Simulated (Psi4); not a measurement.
# Geometry relaxation, with input and output: BH2O

BH2O, multiplicity 2, computed with r2SCAN/def2-TZVP, UKS (Psi4 1.11).

The geometry comes from this level: PBE0-D4/def2-TZVP (4 decimals).

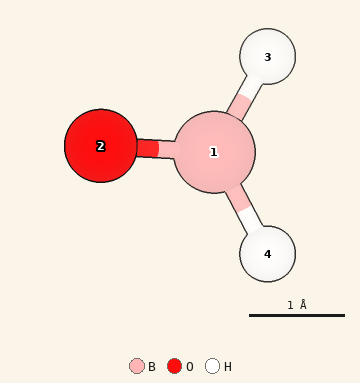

The starting structure (ball-and-stick view, seen at a tilt; atoms are numbered from 1 in the order of the input). Bond lengths as drawn: B–H 1.21 Å and B–O 1.28 Å.

**Input (bh2o_ase.py)**
```python
import numpy as np
from ase.calculators.psi4 import Psi4
from ase.io import read
from ase.optimize import BFGS

a = read('bh2o.sdf')
calc = Psi4(atoms=a, method='r2scan', basis='def2-TZVP', memory='1600MB', num_threads=1, charge=0, multiplicity=2, label='psi4-calc', reference='uks')
a.calc = calc

opt = BFGS(a)
done = opt.run(fmax=0.01, steps=40)
print('converged:', done)
for s, p in zip(a.symbols, a.positions):
    print(f'{s:2s} {p[0]:12.6f} {p[1]:12.6f} {p[2]:12.6f}')
```

**File bh2o.sdf**
```

     RDKit          3D

  4  3  0  0  0  0  0  0  0  0999 V2000
   -0.0011   -0.0103   -0.0151 B   0  0  0  0  0  0  0  0  0  0  0  0
    1.0253   -0.3408    0.6769 O   0  0  0  0  0  1  0  0  0  0  0  0
   -1.0526   -0.5877    0.1516 H   0  0  0  0  0  0  0  0  0  0  0  0
    0.0839    0.8785   -0.8336 H   0  0  0  0  0  0  0  0  0  0  0  0
  2  1  1  0
  3  1  1  0
  4  1  1  0
M  RAD  1   2   2
M  END
$$$$
```

Hardware: 1 thread of AMD EPYC (Zen 3), 128 GiB of memory available, shared host.

Command:
```bash
python bh2o_ase.py
```

**Output**
```
gradient() will perform analytic gradient computation.

   => Loading Basis Set <=

    Name: DEF2-TZVP
    Role: ORBITAL
    Keyword: BASIS

         ---------------------------------------------------------
                                   SCF
                              UKS Reference
                        1 Threads,   1525 MiB Core
         ---------------------------------------------------------

  ==> Geometry <==

    Molecular point group: c1
    Full point group: C1

    Geometry (in Angstrom), charge = 0, multiplicity = 2:

       Center              X                  Y                   Z               Mass
    ------------   -----------------  -----------------  -----------------  -----------------
         B           -0.529976201135     0.170675882727    -0.357334854945    11.009305360000
         O            0.494043425807    -0.159107199691     0.333110246152    15.994914619570
         H           -1.591033013094    -0.398945554872    -0.201569634677     1.007825032230
         H           -0.460426829828     1.059658617743    -1.181667899281     1.007825032230

  Running in c1 symmetry.

  Rotational constants: A =      7.66159  B =      1.18655  C =      1.02743 [cm^-1]
  Rotational constants: A = 229688.69555  B =  35571.74743  C =  30801.53292 [MHz]
  Nuclear repulsion =   25.078811574810533

  Charge       = 0
  Multiplicity = 2
  Electrons    = 15
  Nalpha       = 8
  Nbeta        = 7

  ==> Algorithm <==

  SCF Algorithm Type is DF.
  DIIS enabled.
  MOM disabled.
  Fractional occupation disabled.
  Guess Type is SAD.
  Energy threshold   = 1.00e-08
  Density threshold  = 1.00e-08
  Integral threshold = 1.00e-12

  ==> Primary Basis <==

  Basis Set: DEF2-TZVP
    Blend: DEF2-TZVP
    Number of shells: 30
    Number of basis functions: 74
    Number of Cartesian functions: 84
    Spherical Harmonics?: true
    Max angular momentum: 3

  ==> DFT Potential <==

   => LibXC <=

    Version 7.1.2

   => Composite Functional: R2SCAN <=

    r2SCAN Meta-GGA XC Functional  (0.1021/acs.jpclett.0c02405)

    Deriv               =              1
    GGA                 =           TRUE
    Meta                =           TRUE

    Exchange Hybrid     =          FALSE
    MP2 Hybrid          =          FALSE

   => Exchange Functionals <=

    1.0000   XC_MGGA_X_R2SCAN

   => Correlation Functionals <=

    1.0000   XC_MGGA_C_R2SCAN

   => LibXC Density Thresholds  <==

    XC_MGGA_C_R2SCAN:  1.00E-15
    XC_MGGA_X_R2SCAN:  1.00E-11

   => Molecular Quadrature <=

    Radial Scheme          =       TREUTLER
    Pruning Scheme         =           NONE
    Nuclear Scheme         =       TREUTLER

    Blocking Scheme        =         OCTREE
    BS radius alpha        =              1
    Pruning alpha          =              1
    Radial Points          =             75
    Spherical Points       =            302
    Total Points           =          88028
    Total Blocks           =            700
    Max Points             =            255
    Max Functions          =             74
    Weights Tolerance      =       1.00E-15

   => Loading Basis Set <=

    Name: (DEF2-TZVP AUX)
    Role: JKFIT
    Keyword: DF_BASIS_SCF

  ==> Integral Setup <==

  DFHelper Memory: AOs need 0.009 GiB; user supplied 0.691 GiB.
  SCF_SUBTYPE=INCORE selected. In-core MEM_DF algorithm will be used.
  Using in-core AOs.

  ==> MemDFJK: Density-Fitted J/K Matrices <==

    J tasked:                   Yes
    K tasked:                    No
    wK tasked:                   No
    Memory [MiB]:               708
    Algorithm:                 Core
    Schwarz Cutoff:           1E-12
    Mask sparsity (%):       0.0365
    Fitting Condition:        1E-10

   => Auxiliary Basis Set <=

  Basis Set: (DEF2-TZVP AUX)
    Blend: DEF2-UNIVERSAL-JKFIT
    Number of shells: 62
    Number of basis functions: 188
    Number of Cartesian functions: 222
    Spherical Harmonics?: true
    Max angular momentum: 4

  Cached 100.0% of DFT collocation blocks in 0.426 [GiB].

  Minimum eigenvalue in the overlap matrix is 5.8683487766E-04.
  Reciprocal condition number of the overlap matrix is 1.0252410399E-04.
    Using symmetric orthogonalization.

  ==> Pre-Iterations <==

  SCF Guess: Superposition of Atomic Densities via on-the-fly atomic UHF (no occupation information).

   -------------------------
    Irrep   Nso     Nmo
   -------------------------
     A         74      74
   -------------------------
    Total      74      74
   -------------------------

  ==> Iterations <==

                           Total Energy        Delta E     RMS |[F,P]|

   @DF-UKS iter SAD:  -100.61242238167266   -1.00612e+02   0.00000e+00
   @DF-UKS iter   1:  -101.07431172485981   -4.61889e-01   8.10290e-03 DIIS/ADIIS
   @DF-UKS iter   2:  -100.47248654683212    6.01825e-01   1.70858e-02 DIIS/ADIIS
   @DF-UKS iter   3:  -101.20703996972131   -7.34553e-01   2.66386e-03 DIIS/ADIIS
   @DF-UKS iter   4:  -101.22676425328694   -1.97243e-02   1.16308e-03 DIIS/ADIIS
   @DF-UKS iter   5:  -101.22974048533136   -2.97623e-03   3.99460e-04 DIIS/ADIIS
   @DF-UKS iter   6:  -101.23018842650899   -4.47941e-04   4.21498e-05 DIIS
   @DF-UKS iter   7:  -101.23020084429892   -1.24178e-05   9.32861e-06 DIIS
   @DF-UKS iter   8:  -101.23020151612349   -6.71825e-07   3.30548e-06 DIIS
   @DF-UKS iter   9:  -101.23020159192170   -7.57982e-08   7.66905e-07 DIIS
   @DF-UKS iter  10:  -101.23020159638250   -4.46080e-09   1.46551e-07 DIIS
   @DF-UKS iter  11:  -101.23020159659596   -2.13461e-10   6.77495e-08 DIIS
   @DF-UKS iter  12:  -101.23020159661593   -1.99663e-11   8.93967e-09 DIIS
  Energy and wave function converged.

  ==> Post-Iterations <==

   Electrons on quadrature grid:
      Nalpha   =    8.0000001114 ; deviation = 1.114e-07
      Nbeta    =    7.0000006574 ; deviation = 6.574e-07
      Ntotal   =   15.0000007688 ; deviation = 7.688e-07

   @Spin Contamination Metric:   1.064867932E-02
   @S^2 Expected:                7.500000000E-01
   @S^2 Observed:                7.606486793E-01
   @S   Expected:                5.000000000E-01
   @S   Observed:                5.000000000E-01

    Orbital Energies [Eh]
    ---------------------

    Alpha Occupied:

       1A    -19.016827     2A     -6.652459     3A     -0.993318
       4A     -0.485254     5A     -0.434257     6A     -0.393901
       7A     -0.356872     8A     -0.298855

    Alpha Virtual:

       9A     -0.038937    10A      0.076504    11A      0.094320
      12A      0.123212    13A      0.127632    14A      0.169667
      15A      0.194918    16A      0.328849    17A      0.348982
      18A      0.432509    19A      0.440225    20A      0.447357
      21A      0.495991    22A      0.558388    23A      0.567649
      24A      0.591074    25A      0.677699    26A      0.737131
      27A      0.773167    28A      0.835582    29A      0.897329
      30A      0.926915    31A      1.078135    32A      1.284208
      33A      1.461752    34A      1.468430    35A      1.528864
      36A      1.620186    37A      1.625503    38A      1.642545
      39A      1.725470    40A      1.819738    41A      1.876784
      42A      1.922411    43A      1.923757    44A      1.935778
      45A      2.161977    46A      2.242997    47A      2.245054
      48A      2.312868    49A      2.391676    50A      2.474521
      51A      2.560177    52A      2.583686    53A      2.798179
      54A      2.909656    55A      2.936298    56A      2.976323
      57A      3.011246    58A      3.198033    59A      3.313359
      60A      3.704777    61A      5.170099    62A      5.176962
      63A      5.393872    64A      5.470493    65A      5.664462
      66A      5.853563    67A      5.913335    68A      6.307090
      69A      6.356031    70A      6.776022    71A      6.777340
      72A      6.953532    73A     14.793196    74A     43.339935

    Beta Occupied:

       1A    -18.992976     2A     -6.654192     3A     -0.938614
       4A     -0.467544     5A     -0.374413     6A     -0.372960
       7A     -0.339989

    Beta Virtual:

       8A     -0.197908     9A     -0.037680    10A      0.082380
      11A      0.108720    12A      0.138622    13A      0.139537
      14A      0.172463    15A      0.225264    16A      0.335503
      17A      0.359661    18A      0.443207    19A      0.461557
      20A      0.470075    21A      0.505948    22A      0.565394
      23A      0.588834    24A      0.633673    25A      0.696171
      26A      0.769516    27A      0.789669    28A      0.851733
      29A      0.918007    30A      0.931671    31A      1.101052
      32A      1.325963    33A      1.506242    34A      1.510619
      35A      1.590841    36A      1.633120    37A      1.666809
      38A      1.676798    39A      1.760128    40A      1.847238
      41A      1.920408    42A      1.939324    43A      1.948991
      44A      1.970119    45A      2.194470    46A      2.284549
      47A      2.291622    48A      2.350302    49A      2.419592
      50A      2.527235    51A      2.583162    52A      2.680944
      53A      2.877100    54A      2.964344    55A      2.994160
      56A      3.021575    57A      3.035780    58A      3.257815
      59A      3.386838    60A      3.739360    61A      5.244542
      62A      5.256642    63A      5.447011    64A      5.515818
      65A      5.670854    66A      5.926784    67A      5.956803
      68A      6.405524    69A      6.462721    70A      6.786081
      71A      6.862012    72A      6.983407    73A     14.800106
      74A     43.347325

    Final Occupation by Irrep:
              A
    DOCC [     7 ]
    SOCC [     1 ]
    NA   [     8 ]
    NB   [     7 ]

  @DF-UKS Final Energy:  -101.23020159661593

   => Energetics <=

    Nuclear Repulsion Energy =             25.0788115748105334
    One-Electron Energy =                -187.1805083864380777
    Two-Electron Energy =                  74.1596300534807114
    DFT Exchange-Correlation Energy =     -13.2881348384691016
    Empirical Dispersion Energy =           0.0000000000000000
    VV10 Nonlocal Energy =                  0.0000000000000000
    Total Energy =                       -101.2302015966159274

  UHF NO Occupations:
  HONO-2 :    6  A 1.9988729
  HONO-1 :    7  A 1.9975158
  HONO-0 :    8  A 1.0000000
  LUNO+0 :    9  A 0.0024842
  LUNO+1 :   10  A 0.0011271
  LUNO+2 :   11  A 0.0009257
  LUNO+3 :   12  A 0.0005901

Computation Completed

Properties will be evaluated at   0.000000,   0.000000,   0.000000 [a0]

Properties computed using the SCF density matrix

 Multipole Moments:

 ------------------------------------------------------------------------------------
     Multipole            Electronic (a.u.)      Nuclear  (a.u.)        Total (a.u.)
 ------------------------------------------------------------------------------------

 L = 1.  Multiply by 2.5417464519 to convert [e a0] to [Debye]
 Dipole X            :          0.9282236           -1.4153925           -0.4871689
 Dipole Y            :         -0.2989802            0.4558679            0.1568877
 Dipole Z            :          0.6258980           -0.9543681           -0.3284700
 Magnitude           :                                                    0.6081446

 ------------------------------------------------------------------------------------

	total time  =         11 seconds =       0.18 minutes

         ------------------------------------------------------------
                                   SCF GRAD
         ------------------------------------------------------------

  ==> Geometry <==

    Molecular point group: c1
    Full point group: C1

    Geometry (in Angstrom), charge = 0, multiplicity = 2:

       Center              X                  Y                   Z               Mass
    ------------   -----------------  -----------------  -----------------  -----------------
         B           -0.529976201135     0.170675882727    -0.357334854945    11.009305360000
         O            0.494043425807    -0.159107199691     0.333110246152    15.994914619570
         H           -1.591033013094    -0.398945554872    -0.201569634677     1.007825032230
         H           -0.460426829828     1.059658617743    -1.181667899281     1.007825032230

  Nuclear repulsion =   25.078811574810533

  ==> Basis Set <==

  Basis Set: DEF2-TZVP
    Blend: DEF2-TZVP
    Number of shells: 30
    Number of basis functions: 74
    Number of Cartesian functions: 84
    Spherical Harmonics?: true
    Max angular momentum: 3

  ==> DFJKGrad: Density-Fitted SCF Gradients <==

    Gradient:                    1
    J tasked:                  Yes
    K tasked:                   No
    wK tasked:                  No
    Integrals threads:           1
    Memory [MiB]:             1144
    Schwarz Cutoff:          1E-12
    Fitting Condition:       1E-10

   => Auxiliary Basis Set <=

  Basis Set: (DEF2-TZVP AUX)
    Blend: DEF2-UNIVERSAL-JKFIT
    Number of shells: 62
    Number of basis functions: 188
    Number of Cartesian functions: 222
    Spherical Harmonics?: true
    Max angular momentum: 4

  ==> DFT Potential <==

   => LibXC <=

    Version 7.1.2

   => Composite Functional: R2SCAN <=

    r2SCAN Meta-GGA XC Functional  (0.1021/acs.jpclett.0c02405)

    Deriv               =              1
    GGA                 =           TRUE
    Meta                =           TRUE

    Exchange Hybrid     =          FALSE
    MP2 Hybrid          =          FALSE

   => Exchange Functionals <=

    1.0000   XC_MGGA_X_R2SCAN

   => Correlation Functionals <=

    1.0000   XC_MGGA_C_R2SCAN

   => LibXC Density Thresholds  <==

    XC_MGGA_C_R2SCAN:  1.00E-15
    XC_MGGA_X_R2SCAN:  1.00E-11

   => Molecular Quadrature <=

    Radial Scheme          =       TREUTLER
    Pruning Scheme         =           NONE
    Nuclear Scheme         =       TREUTLER

    Blocking Scheme        =         OCTREE
    BS radius alpha        =              1
    Pruning alpha          =              1
    Radial Points          =             75
    Spherical Points       =            302
    Total Points           =          88028
    Total Blocks           =            700
    Max Points             =            255
    Max Functions          =             74
    Weights Tolerance      =       1.00E-15

  -Total Gradient:
     Atom            X                  Y                   Z
    ------   -----------------  -----------------  -----------------
       1        0.000132031975    -0.000051250198     0.000097221282
       2        0.000151166630    -0.000048621237     0.000101913644
       3       -0.000055231423    -0.000060679120     0.000037819231
       4        0.000042847353     0.000073293439    -0.000054315685

	total time  =          2 seconds =       0.03 minutes
```

**Trajectory as extended XYZ (Å, eV, eV/Å), 7 frames, from step=0 to step=6**
```
4
Properties=species:S:1:pos:R:3:forces:R:3 step=0 energy=-2754.61313
B    -0.0011   -0.0103   -0.0151    0.1551  -0.0482   0.1029
O     1.0253   -0.3408    0.6769   -0.0668   0.0215  -0.0450
H    -1.0526   -0.5877    0.1516   -0.0586   0.0062  -0.0274
H     0.0839    0.8785   -0.8336   -0.0431   0.0249  -0.0395
4
Properties=species:S:1:pos:R:3:forces:R:3 step=1 energy=-2754.61340
B     0.0009   -0.0109   -0.0138   -0.0189   0.0067  -0.0133
O     1.0241   -0.3404    0.6761    0.0802  -0.0259   0.0541
H    -1.0537   -0.5875    0.1510   -0.0309   0.0204  -0.0309
H     0.0830    0.8789   -0.8343   -0.0440   0.0032  -0.0191
4
Properties=species:S:1:pos:R:3:forces:R:3 step=2 energy=-2754.61357
B     0.0006   -0.0108   -0.0140    0.0022  -0.0007   0.0014
O     1.0244   -0.3405    0.6763    0.0447  -0.0145   0.0302
H    -1.0547   -0.5871    0.1502   -0.0201   0.0229  -0.0292
H     0.0819    0.8792   -0.8350   -0.0405  -0.0033  -0.0117
4
Properties=species:S:1:pos:R:3:forces:R:3 step=3 energy=-2754.61388
B     0.0004   -0.0107   -0.0141    0.0164  -0.0063   0.0120
O     1.0250   -0.3407    0.6767   -0.0201   0.0064  -0.0135
H    -1.0583   -0.5852    0.1471    0.0167   0.0298  -0.0224
H     0.0773    0.8799   -0.8373   -0.0270  -0.0254   0.0144
4
Properties=species:S:1:pos:R:3:forces:R:3 step=4 energy=-2754.61396
B     0.0005   -0.0108   -0.0140    0.0096  -0.0038   0.0072
O     1.0251   -0.3408    0.6768   -0.0249   0.0080  -0.0167
H    -1.0593   -0.5840    0.1457    0.0217   0.0269  -0.0178
H     0.0753    0.8797   -0.8379   -0.0204  -0.0266   0.0179
4
Properties=species:S:1:pos:R:3:forces:R:3 step=5 energy=-2754.61409
B     0.0009   -0.0109   -0.0138   -0.0055   0.0020  -0.0040
O     1.0252   -0.3408    0.6768   -0.0176   0.0056  -0.0118
H    -1.0603   -0.5814    0.1427    0.0151   0.0121  -0.0061
H     0.0714    0.8787   -0.8383   -0.0060  -0.0153   0.0124
4
Properties=species:S:1:pos:R:3:forces:R:3 step=6 energy=-2754.61411
B     0.0011   -0.0110   -0.0137   -0.0068   0.0026  -0.0050
O     1.0251   -0.3408    0.6768   -0.0078   0.0025  -0.0052
H    -1.0600   -0.5806    0.1421    0.0028   0.0031  -0.0019
H     0.0706    0.8780   -0.8380   -0.0022  -0.0038   0.0028
```

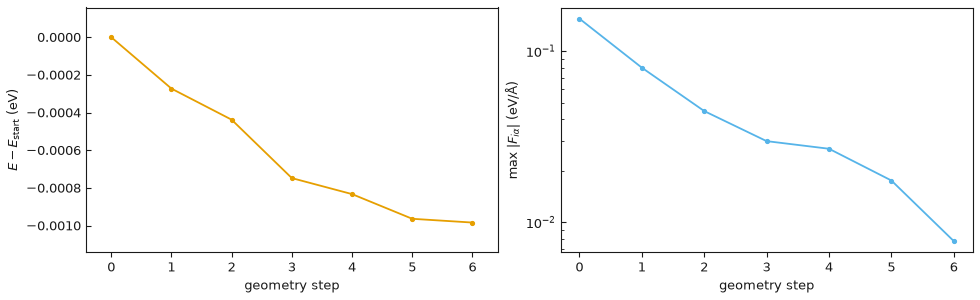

Progress of the relaxation, step by step (steps are counted from 0). After 6 geometry steps the energy has fallen by 0.001 eV. The largest force component goes from 0.16 to 0.0078 eV/Å. The largest moves after the best rigid fit, 0.009 Å, are those of B1, H3 and H4. By element the largest moves are H 0.009 Å, B 0.009 Å, O 0.006 Å. (Atoms are counted from 1 in the order of the input.)

**Results in brief**

| quantity | value |
| --- | --- |
| outcome | converged |
| total energy | −101.230202 hartree |
| basis functions | 74 |
| ⟨S²⟩ | 0.761 |
| dipole moment | 1.55 D |
| wall time | 96 s |
| peak memory | 0.75 GiB |
